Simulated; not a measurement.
**MoTe2/MoTe2/MoTe2 (multilayer of trigonal-prismatic sheets): the gap up the ladder of methods**

Which level of theory is worth its cost for the gap of MoTe2/MoTe2/MoTe2 (multilayer of trigonal-prismatic sheets)?

Main program and level: unnamed code; density functionals, hybrids and G0W0, plane waves, PAW.

## 1. The structure

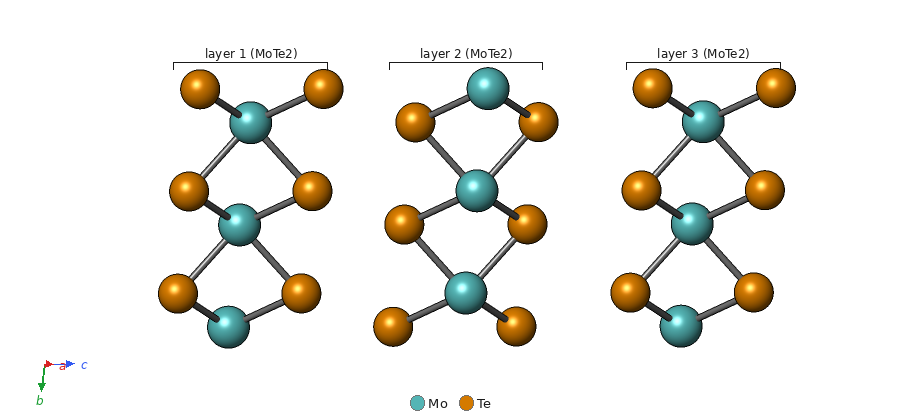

The starting structure, seen from the side, with the c axis across the page (molybdenum teal, tellurium orange). 1×3×1 cells are drawn.

The cell holds 9 atoms: 3 Mo and 6 Te. Cell: a = 3.437 Å, b = 3.437 Å, c = 57.100 Å, α = 90.0°, β = 90.0°, γ = 120.0°. Regions: layer 1 (MoTe2), 3 atoms (1 Mo and 2 Te); layer 2 (MoTe2), 3 atoms (1 Mo and 2 Te); layer 3 (MoTe2), 3 atoms (1 Mo and 2 Te). Vacuum lies along c.

Coordinates:

```cif
data_structure
_symmetry_space_group_name_H-M 'P 1'
_symmetry_Int_Tables_number 1
_cell_length_a 3.4375
_cell_length_b 3.4375
_cell_length_c 57.1000
_cell_angle_alpha 90.000
_cell_angle_beta 90.000
_cell_angle_gamma 120.000
_cell_volume 584.31
loop_
_atom_site_label
_atom_site_type_symbol
_atom_site_fract_x
_atom_site_fract_y
_atom_site_fract_z
_atom_site_occupancy
Mo1 Mo 0.33333 0.66667 0.38327 1
Te2 Te 0.66667 0.33333 0.41512 1
Te3 Te 0.66667 0.33333 0.35149 1
Mo4 Mo 0.66667 0.33333 0.50000 1
Te5 Te 0.33333 0.66667 0.53177 1
Te6 Te 0.33333 0.66667 0.46823 1
Mo7 Mo 0.33333 0.66667 0.61673 1
Te8 Te 0.66667 0.33333 0.64851 1
Te9 Te 0.66667 0.33333 0.58488 1
```

The structure was relaxed with PBEsol-D3(BJ). At the settings of the band run the largest force is still 0.12 eV/Å. The runs that relaxed it are not among those shown. Spin-orbit coupling is left out unless a step names it. The default PAW set here is soft_2. Its files were made with PBE. The Coulomb interaction is cut off across the vacuum.

## 2. PBEsol on the 6×6×1 mesh

The cheap functional maps the bands first; the places of the edges decide which points the dearer methods must see.

This step: DFT, PBEsol, plane waves, PAW.

The input, input.yaml:

```yaml
crystal:
  lattice:
    - [3.4374752561, 0.0, 0.0]
    - [-1.7187376281, 2.9769408967, 0.0]
    - [0.0, 0.0, 57.1]
  atoms:
    - { symbol: Mo, position: [0.3333333333, 0.6666666667, 0.3832689215] }
    - { symbol: Te, position: [0.6666666667, 0.3333333333, 0.4151172609] }
    - { symbol: Te, position: [0.6666666667, 0.3333333333, 0.3514869181] }
    - { symbol: Mo, position: [0.6666666667, 0.3333333333, 0.5] }
    - { symbol: Te, position: [0.3333333333, 0.6666666667, 0.5317733712] }
    - { symbol: Te, position: [0.3333333333, 0.6666666667, 0.4682266288] }
    - { symbol: Mo, position: [0.3333333333, 0.6666666667, 0.6167310785] }
    - { symbol: Te, position: [0.6666666667, 0.3333333333, 0.6485130819] }
    - { symbol: Te, position: [0.6666666667, 0.3333333333, 0.5848827391] }
  periodic: [true, true, false]
kpoints:
  mp_grid: { grid: [6, 6, 1] }
  band_path:
    path:
      - [0, 0, 0]
      - [0.5, 0, 0]
      - [0.3333333333333, 0.3333333333333, 0]
      - [0, 0, 0]
    npoints: 10
hamiltonian:
  xc: pbesol
scf:
  occupations: { method: fermi_dirac, width: 0.02 }
  n_extra_bands: 7
output:
  eigenvalues: true
  forces: true
  stress: true
  write_density: true
  write_potential: true
  elf: true
  volumetric_format: npy
```

On the command line:

```sh
$ dft run input.yaml --threads 3 --pin off --max-ram 92160MiB --backend cuda --events-out ev --progress --plain --runs-dir out --devices 1 --max-vram 13GiB
```

Numbers of over 12 decimals in the logs are rounded to 6 here.

Output:

```text
scf.n_extra_bands = 7 over 69 filled bands (N_el = 138.0): the run solves 76 bands
GPUs: using 1 of 1 available (devices: 1).
Engine: dft, x86_64-unknown-linux-gnu
Pseudopotentials: kind: paw
Pseudopotential: Mo, paw, valence charge 14, recommended cutoff 420 eV (normal), Mo.paw
Pseudopotential: Te, paw, valence charge 16, recommended cutoff 420 eV (normal), Te.paw
Functional definition: PBEsol
  exchange = pbesol_x
  correlation = pbesol_c
device memory: the entry about to start is reckoned to put 6.7 GiB on a device that reports 39.3 GiB free (of which the cap on the GPU budget leaves the run 13.0 GiB)
GPU FFT provider: cuFFT
GPU libraries: cuBLAS 13.8.2, cuFFT 12.4.0, cuSOLVER 12.3.4
Crystal: 9 atoms, lattice volume = 584.313 Å³
Basis set: ecut = 420 eV, 11351 PW (Γ), exchange–correlation on 48×48×768 points (8 copies of the dense FFT grid, shifted against one another)
Bands: 76, of which v1, the nominal top of the filled ones, is band 69 counted from 1 (68 counted from 0)
Symmetry: 12 space group operations
Space group: P-6m2 (ITA 187), of the structure as read, at distance tolerance 8.4e-5 Å
k-points: 7 of 36 (time reversal used)
Non-local potential: Mo, projectors of the file, l = 0: 3, l = 1: 2, l = 2: 2, l = 3: 1
Non-local potential: Te, projectors of the file, l = 0: 2, l = 1: 2, l = 2: 2, l = 3: 2
PAW form: soft (Blöchl's): semilocal exchange-correlation on the pseudo side does not see the compensation charge
PAW frozen core: Mo, regenerated for the run's functional, and the local potential with it (the file was generated under x = pbe(κ = 0.804, μ = 0.219515), c = pbe(β = 0.066725))
PAW frozen core: Te, regenerated for the run's functional, and the local potential with it (the file was generated under x = pbe(κ = 0.804, μ = 0.219515), c = pbe(β = 0.066725))
PAW one-centre angular grid: Mo, 590 points (default); XC on 64 Gauss nodes
PAW one-centre angular grid: Te, 590 points (default); XC on 64 Gauss nodes
Initial density: superposition of atomic densities (neutral atoms: chi_scale 0, normalization atom), corrected by the library's trained network
Initial wavefunctions: pseudopotential atomic-orbital guess
GPU buffer pool allocated for 221184 grid points (all kernels)
GPU transforms: local potential and band sums: pruned to the plane-wave sphere, on 24×24×384
Functional: x = pbesol(κ = 0.804, μ = 0.123457), c = pbesol(β = 0.046)
SCF iter   1: F=—  HF=-56103.866554 eV  |F-HF|=—  |Δ(HF+E_count)|=         —  Δρ=3.73e-3  dr2=1.71e-1  ethr=1.77e-3  ⟨swp⟩=11.7  Hψ=3114  notcnv=0
preconditioner: auto → Resta (q_TF=auto, 2.145 Å⁻¹)  ε∞=4.1  [insulator: Δε(μ)=0.624 eV  Ē_g=6.460 eV  σ=0.020 eV  W_gap=1.00  n_scr=80 (ndim 8)  ℏωp=11.3 eV  f_vac=0.636  D(μ)=0.00/eV (n_scr^D=0)  ε∞_Penn≈4.1  vacuum switching on, ρ_ref=3.0e-3 e/Å³]
SCF iter   2: F=—  HF=-56103.864047 eV  |F-HF|=—  |Δ(HF+E_count)|=   2.51e-3  Δρ=2.36e-3  dr2=2.07e-1  ethr=1.24e-4  ⟨swp⟩=4.6  Hψ=1146  notcnv=0  defer=14
SCF iter   3: F=—  HF=-56103.853032 eV  |F-HF|=—  |Δ(HF+E_count)|=   1.10e-2  Δρ=1.31e-3  dr2=1.26e-2  ethr=1.24e-4  ⟨swp⟩=4.6  Hψ=901  notcnv=0  defer=13
SCF iter   4: F=—  HF=-56103.855068 eV  |F-HF|=—  |Δ(HF+E_count)|=   2.04e-3  Δρ=8.40e-4  dr2=1.34e-2  ethr=9.12e-6  ⟨swp⟩=3.6  Hψ=938  notcnv=0  defer=11
SCF iter   5: F=—  HF=-56103.854359 eV  |F-HF|=—  |Δ(HF+E_count)|=   7.09e-4  Δρ=1.45e-4  dr2=1.58e-4  ethr=9.12e-6  ⟨swp⟩=3.1  Hψ=804  notcnv=0  defer=11
SCF iter   6: F=—  HF=-56103.853757 eV  |F-HF|=—  |Δ(HF+E_count)|=   6.02e-4  Δρ=4.47e-5  dr2=7.22e-5  ethr=1.15e-7  ⟨swp⟩=4.1  Hψ=1145  notcnv=0  defer=11
SCF iter   7: F=—  HF=-56103.854911 eV  |F-HF|=—  |Δ(HF+E_count)|=   1.15e-3  Δρ=4.63e-5  dr2=4.13e-5  ethr=5.23e-8  ⟨swp⟩=2.9  Hψ=745  notcnv=0  defer=11
SCF iter   8: F=—  HF=-56103.854908 eV  |F-HF|=—  |Δ(HF+E_count)|=   2.84e-6  Δρ=1.38e-5  dr2=2.28e-6  ethr=2.99e-8  ⟨swp⟩=2.7  Hψ=709  notcnv=0  defer=11
SCF iter   9: F=—  HF=-56103.854909 eV  |F-HF|=—  |Δ(HF+E_count)|=   1.18e-6  Δρ=5.34e-6  dr2=3.27e-7  ethr=1.65e-9  ⟨swp⟩=3.0  Hψ=1091  notcnv=0  defer=11
SCF iter  10: F=-56103.854910 eV  HF=-56103.854910 eV  |F-HF|=2.31e-8  |Δ(HF+E_count)|=   1.21e-7  Δρ=1.45e-6  dr2=3.05e-8  ethr=7.25e-11  ⟨swp⟩=25.6  Hψ=6125  notcnv=0
SCF 1 converged in 10 iterations: F = -56103.854910 eV  dr2 = 3.05e-8
[...]
device memory: the entry about to start is reckoned to put 4.8 GiB on a device that reports 40.4 GiB free (of which the cap on the GPU budget leaves the run 13.0 GiB)
NSCF: frozen V_eff on 31 k-points
WARN: The output density's exchange-correlation potential varies sharply where the density is thin. Do not read a vacuum level from v_tot or v_xc, or from such a field of the output density. On a cell that repeats whose density bears no net charge and no dipole along the vacuum's axis use v_es (v_loc + v_h of the components); under efield.dipole_correction with no amplitude use v_es + v_field, which holds any externa [...]
SCF converged after 10 iterations
Free energy (F): -56103.854910 eV
Harris-Foulkes:  -56103.854910 eV  (|F-HF|=2.31e-8)
Internal energy: -56103.854910 eV  (E = F + TS)
E sigma→0 (E₀):  -56103.854910 eV
Fermi energy:    -4.254376 eV
--- Per-component energies (eV) ---
  E_band       = -4089.592300
  E_kinetic    = 2424.916647
  E_local      = -1312230.116423  (includes V_loc(G=0)·N_el)
  E_nonlocal   = -1408.321592
  E_hartree    = 655582.882080
  E_xc         = -1294.709509
  E_vxc        = -1320.123049  (∫ρ·V_xc dr)
  E_paw        = -36943.348010  (= ΣΔE_a)
  E_vpaw       = -2721.598524  (= ΣTr[D̂ρ^β])
  E_aug_tail   = -0.000976  (compensation charges beyond the density's cutoff)
  E_ewald      = 637761.966084
  E_core_change = 2.876789  (= ΣΔE_core)
  E_smearing   = -0.000000  (= −TS)
  E_closure    = 0.000000  (closes the sum)
  Σ components = -56103.854910   (vs F -56103.854910, Δ=0.00e0)
--- Forces (eV/Å), atoms counted from 1 ---
  atom   1  Mo     0.00000000    -0.00000000    -0.08983025
  atom   2  Te    -0.00000000     0.00000000    -0.04542590
  atom   3  Te     0.00000000     0.00000000    -0.11925093
  atom   4  Mo     0.00000000     0.00000000     0.00000000
  atom   5  Te     0.00000000    -0.00000000    -0.00873451
  atom   6  Te     0.00000000    -0.00000000     0.00873451
  atom   7  Mo     0.00000000    -0.00000000     0.08983025
  atom   8  Te     0.00000000     0.00000000     0.11925093
  atom   9  Te    -0.00000000     0.00000000     0.04542590
  max |Σ_I F_I| component: 3.24e-17 eV/Å
--- 2D stress c σ (N/m, compression-positive) ---
        7.268877       0.000000       0.000000
        0.000000       7.268877       0.000000
        0.000000       0.000000       0.000000
  P = ½ c Tr σ = 7.2689 N/m
--- Band table (eV; the first three rows and the last of 7) ---
  k-point 0: bands = [... 65 lower, -5.6292, -5.6292, -4.5810, -4.5786, -1.6277 (-1.6277°), -1.6277 (-1.6277°), -1.5624, -1.5624, ... 3 higher]
  k-point 1: bands = [... 65 lower, -5.6734, -5.6705, -5.1186, -4.9525, -2.7746, -2.6994, -2.5626, -2.4590, ... 3 higher]
  k-point 2: bands = [... 65 lower, -5.8669, -5.4908, -5.3667, -5.2872, -3.5182, -3.3235, -3.1230, -3.0439, ... 3 higher]
  k-point 6: bands = [... 65 lower, -6.6085, -5.0937, -4.9474, -4.7794, -3.6869, -3.5529, -3.5521, -3.5396, ... 3 higher]
  ° read free of the cell's end (the report's vacuum.weakly_bound_levels)
```

Wall time 8.1 s (1 × NVIDIA H100 80GB HBM3 (shared by 6 runs) with 3 threads of AMD EPYC 7R13 (Zen 3), shared host); peak memory 1.2 GiB; 9.9 s of CPU time.

This step gave:

```
filled bands                    : 69
gap                             : 0.5305 eV
valence top at                  : k = (0.033, 0.033, 0.000)
conduction bottom at            : k = (0.200, 0.200, 0.000)
least direct gap                : 1.092 eV
cell height                     : 57.10 Å
thickness between outer atoms   : 16.96 Å
ionisation potential (top face) : 4.555 eV
electron affinity (top face)    : 4.024 eV
```

The gap is indirect, with the least direct gap 0.56 eV higher.

## 3. PBEsol+SOC on the 6×6×1 mesh

The many-body steps leave out spin-orbit coupling, so its effect is taken from a two-component run, with twice the bands.

This step: DFT, PBEsol with spin-orbit coupling, plane waves, PAW.

input.yaml, the sections that differ from step 2:

```yaml
kpoints:
  mp_grid: { grid: [6, 6, 1] }
  band_path:
    path:
      - [0.0, 0.0, 0.0]
      - [0.5, 0.0, 0.0]
      - [0.3333333333, 0.3333333333, 0.0]
      - [0.0333333333, 0.0333333333, 0.0]
      - [0.2, 0.2, 0.0]
    npoints: 1
scf:
  occupations: { method: fermi_dirac, width: 0.02 }
  n_extra_bands: 14
magnetization:
  noncollinear: true
  spin_orbit: true
output:
  eigenvalues: true
  forces: true
  stress: true
# crystal, hamiltonian: as in step 2
```

Output:

```text
[...]
GPUs: using 1 of 1 available (devices: 1).
[...]
non-collinear run that drives no moment, with spin-orbit: no starting moment large enough to seed its density (crystal.atoms[].spin), no starting occupations that ask for one, no magnetisation constraint and no magnetic field, so the semilocal B_xc is pinned to zero
[...]
GPU FFT provider: cuFFT
GPU libraries: cuBLAS 13.8.2, cuFFT 12.4.0, cuSOLVER 12.3.4
Crystal: 9 atoms, lattice volume = 584.313 Å³
Basis set: ecut = 420 eV, 11351 PW (Γ), exchange–correlation on 48×48×768 points (8 copies of the dense FFT grid, shifted against one another)
Bands: 152, of which v1, the nominal top of the filled ones, is band 138 counted from 1 (137 counted from 0)
Symmetry: 12 space group operations + 12 with time reversal
[...]
k-points: 7 of 36 (time reversal used)
[...]
atom   7  Mo     0.00000000    -0.00000000     0.09021396
  atom   8  Te    -0.00000000     0.00000000     0.13131094
  atom   9  Te    -0.00000000     0.00000000     0.03391218
  max |Σ_I F_I| component: 2.78e-17 eV/Å
--- 2D stress c σ (N/m, compression-positive) ---
        7.403033       0.000000       0.000000
       -0.000000       7.403033       0.000000
        0.000000       0.000000       0.000000
  P = ½ c Tr σ = 7.4030 N/m
--- Band table (eV; the first three rows and the last of 7) ---
  k-point 0: bands = [... 134 lower, -4.5866, -4.5866, -4.5505, -4.5505, -1.9608 (-1.9608°), -1.9608 (-1.9608°), -1.8910 (-1.8910°), -1.8910 (-1.8910°), ... 10 higher]
  k-point 1: bands = [... 134 lower, -5.0794, -5.0794, -4.9390, -4.9390, -2.7972, -2.7972, -2.7235, -2.7235, ... 10 higher]
  k-point 2: bands = [... 134 lower, -5.3260, -5.3260, -5.2502, -5.2502, -3.4935, -3.4935, -3.3054, -3.3054, ... 10 higher]
  k-point 6: bands = [... 134 lower, -5.0261, -4.8283, -4.7486, -4.7074, -3.6903, -3.6786, -3.5586, -3.5582, ... 10 higher]
  ° read free of the cell's end (the report's vacuum.weakly_bound_levels)
[key lines of the parts left out:]
SCF converged after 13 iterations
Magnetization: |M| = 0.0000 μB,  M = (+0.0000, +0.0000, +0.0000) μB
Free energy (F): -56123.186958 eV
Fermi energy:    -4.232501 eV
```

Run time: 13 s. Hardware: 1 × NVIDIA H100 80GB HBM3 (shared by 6 runs) with 3 threads; peak memory 1.4 GiB; 14 s of CPU time.

Numbers from this step:

```yaml
gap: 0.5466 eV
valence_top_at: Γ
conduction_bottom_at: k = (0.200, 0.200, 0.000)
least_direct_gap: 1.017 eV
cell_height: 57.10 Å
thickness_between_outer_atoms: 16.96 Å
ionisation_potential_top_face: 4.550 eV
electron_affinity_top_face: 4.004 eV
```

The gap stands +0.02 eV against PBEsol.

## 4. HSE06 on the 6×6×1 mesh

HSE06 mixes in a quarter of exact exchange at short range. Exchange couples all pairs of k points, which makes a full band path dear, so levels are read on the mesh and at chosen points.

This step: DFT, HSE06, plane waves, PAW.

input.yaml, as its differences from that of step 3:

```diff
@@ -27,12 +27,7 @@
 hamiltonian:
-  xc: pbesol
+  xc: hse06
 scf:
-  occupations: { method: fermi_dirac, width: 0.02 }
-  n_extra_bands: 14
-magnetization:
-  noncollinear: true
-  spin_orbit: true
+  occupations: { method: fixed }
+  n_extra_bands: 7
 output:
   eigenvalues: true
-  forces: true
-  stress: true
```

Output:

```text
[...]
GPUs: using 1 of 1 available (devices: 1).
[...]
davidson cushion auto → on  (no smearing: the cushion is to keep the highest requested band from converging to the state above it; pin scf.eigensolver.cushion to override)
[...]
GPU FFT provider: cuFFT
GPU libraries: cuBLAS 13.8.2, cuFFT 12.4.0, cuSOLVER 12.3.4
Crystal: 9 atoms, lattice volume = 584.313 Å³
Basis set: ecut = 420 eV, 11351 PW (Γ)
[...]
k-point 0: bands = [... 65 lower, -6.0079, -6.0079, -4.8557, -4.8039, -1.2871, -1.2871, -1.2163, -1.2163, ... 3 higher]
  k-point 1: bands = [... 65 lower, -6.0696, -6.0612, -5.4193, -5.2717, -2.4821, -2.4045, -2.2629, -2.1262, ... 3 higher]
  k-point 2: bands = [... 65 lower, -6.2736, -5.8861, -5.7504, -5.6578, -3.2804, -3.0698, -2.9052, -2.7719, ... 3 higher]
  k-point 6: bands = [... 65 lower, -7.1610, -5.3554, -5.1946, -5.0157, -3.4982, -3.3355, -3.3288, -3.3153, ... 3 higher]
  the weakly bound empty levels are not read free of the cell's end (exact_exchange)
[key lines of the parts left out:]
Free energy (F): -56782.386569 eV
Fermi energy:    -4.803945 eV
```

Elapsed: 97 s, on 1 × NVIDIA H100 80GB HBM3 (shared by 6 runs) with 3 threads; peak memory 2.6 GiB.

This step gave:

| Quantity | Value |
| --- | --- |
| gap | 0.9315 eV |
| valence top at | Γ |
| conduction bottom at | k = (0.200, 0.200, 0.000) |
| least direct gap | 1.517 eV |
| ionisation potential (top face) | 4.804 eV |
| electron affinity (top face) | 3.872 eV |

The gap stands +0.40 eV against PBEsol.

## 5. G0W0@PBEsol, 9×9×1 mesh, 777 empty bands, screening to 70 eV

G0W0 replaces the xc potential by the self-energy, built once from these orbitals. Only a window of levels is corrected, while the sums run over the empty bands that the input names.

This step: G0W0 on PBEsol, plane waves, PAW.

input.yaml, as its differences from that of step 4:

```diff
@@ -17,17 +17,13 @@
 kpoints:
-  mp_grid: { grid: [6, 6, 1] }
-  band_path:
-    path:
-      - [0.0, 0.0, 0.0]
-      - [0.5, 0.0, 0.0]
-      - [0.3333333333, 0.3333333333, 0.0]
-      - [0.0333333333, 0.0333333333, 0.0]
-      - [0.2, 0.2, 0.0]
-    npoints: 1
+  mp_grid: { grid: [9, 9, 1] }
 hamiltonian:
-  xc: hse06
+  xc: pbesol
 scf:
   occupations: { method: fixed }
-  n_extra_bands: 7
-output:
-  eigenvalues: true
+  convergence: { dr2_threshold: 1.0e-10 }
+gw:
+  n_empty_bands: 777
+  ecut_chi: 70.0
+  qp_bands: [v3, c3]
+  qp_kpoints: band_edges
+  screening: { model: contour_deformation }
```

Output:

```text
GPUs: using 1 of 1 available (devices: 1).
[...]
GPU FFT provider: cuFFT
GPU libraries: cuBLAS 13.8.2, cuFFT 12.4.0, cuSOLVER 12.3.4
Crystal: 9 atoms, lattice volume = 584.313 Å³
Basis set: ecut = 420 eV, 11351 PW (Γ)
Bands: 83, of which v1, the nominal top of the filled ones, is band 69 counted from 1 (68 counted from 0)
Symmetry: 12 space group operations
[...]
k-points: 12 of 81 (time reversal used)
[...]
9    72     -3.1699   -13.6838    -3.7209   -17.9556  0.7227    -2.6083    -2.6191  root *
[...]
11    69     -4.7826   -18.2280     0.2430   -18.2694  0.7177    -4.4995    -4.4982  root
    11    70     -3.6881   -12.8764    -3.4007   -16.7842  0.7434    -3.1750    -3.1810  root
    11    71     -3.5549   -15.4348    -3.8059   -19.8781  0.7148    -2.9049    -2.9177  root
    11    72     -3.5523   -15.3841    -3.8284   -19.8574  0.7085    -2.8936    -2.9074  root
[key lines of the parts left out:]
SCF converged after 15 iterations
Free energy (F): -56103.854202 eV
Fermi energy:    -4.579284 eV
```

Wall time 4.6 min (1 × NVIDIA H100 80GB HBM3 (shared by 6 runs) with 3 threads); peak memory 4.9 GiB.

This step gave:

```yaml
bands_summed: 846
plane_waves_in_the_screening_matrix: 803
g0w0_gap_on_the_mesh: 0.9444 eV
k_of_the_valence_top: 0, 0, 0
k_of_the_conduction_bottom: 0.2222, 0.2222, 0
starting_gap_on_the_mesh: 0.6415 eV
least_direct_g0w0_gap_on_the_computed_points: 1.317 eV
```

The gap on the mesh goes from 0.64 eV to 0.94 eV, a correction of +0.30 eV. Between the two edge states, bare exchange in place of the xc potential would open the gap by 3.98 eV, and correlation takes back 3.68 eV. The start differs from the 0.53 eV found before because this mesh misses an edge.

## 6. The ladder

Times are wall times on 1 × NVIDIA H100 80GB HBM3 (shared by 6 runs) with 3 threads of AMD EPYC 7R13 (Zen 3), shared host, good to a factor of about two. G0W0 rows are gaps on the mesh, lowered by the amount that the mesh misses the start's edges, a rough step that assumes the same correction there, and left as they are where G0W0 moved an edge. Each GW time includes its own self-consistent start, and the row with a band path holds that path's cost.

| level | mesh | empty bands, cutoff | gap (eV) | least direct gap (eV) | time |
| --- | --- | --- | --- | --- | --- |
| PBEsol | 6×6×1 | - | 0.53 | 1.09 | 8.1 s |
| PBEsol+SOC | 6×6×1 | - | 0.55 | 1.02 | 13 s |
| HSE06 | 6×6×1 | - | 0.93 | 1.52 | 97 s |
| G0W0@PBEsol | 9×9×1 | 777, 70 eV | 0.83 | - | 4.6 min |

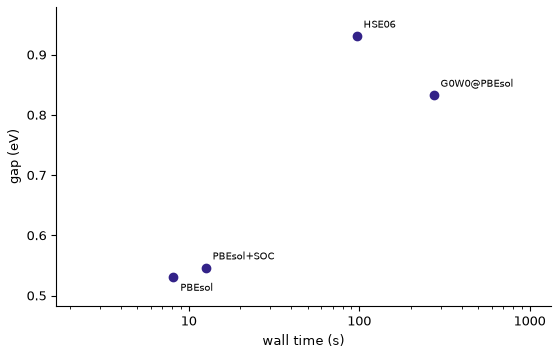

Gap against wall time for each level.

## 7. Summary of results

```json
{"PBEsol": "0.53 eV", "PBEsol+SOC": "0.55 eV", "HSE06": "0.93 eV", "G0W0@PBEsol": "0.83 eV (846 bands)", "how G0W0 is read": "gap on the mesh, lowered by the amount that the mesh misses the start's edges, a rough step that assumes the same correction there", "known limits": "not at the basis limit; coarse mesh for a sheet; no spin-orbit coupling"}
```

The lowest rung within 0.25 eV of G0W0@PBEsol is HSE06 (0.93 eV). Of the functionals, HSE06 lies nearest G0W0@PBEsol (+0.10 eV), at 0.35 times its time. Spin-orbit coupling changes the PBEsol gap by +0.02 eV; only rows marked SOC hold it. Bands and cutoff are finite, so the gap is not at the basis limit. The miss can reach some tenths of an eV and take either sign; the mesh is an error of its own. The mesh in the plane is coarse for a sheet; gap and any exciton binding can still move on denser ones.

[Paths, hosts, dates, memory and timing lines, banners, echoed tables and standing remarks are left out of the program output.]

[Logs are printed without paths, hosts, clocks, repeated set-up lines and the standing remarks that a program may print on its own settings, such as how far it seeks lower states.]

[Runs of the session that timed out or met a known fault of the program may be left out.]

[Cells called generated may have been cut or substituted from an entry of the Crystallography Open Database or the Materials Project.]

[Hosts, paths, dates, database ids (printed as entryN), source tags and the programs' standing remarks are cut or masked in the printed files.]
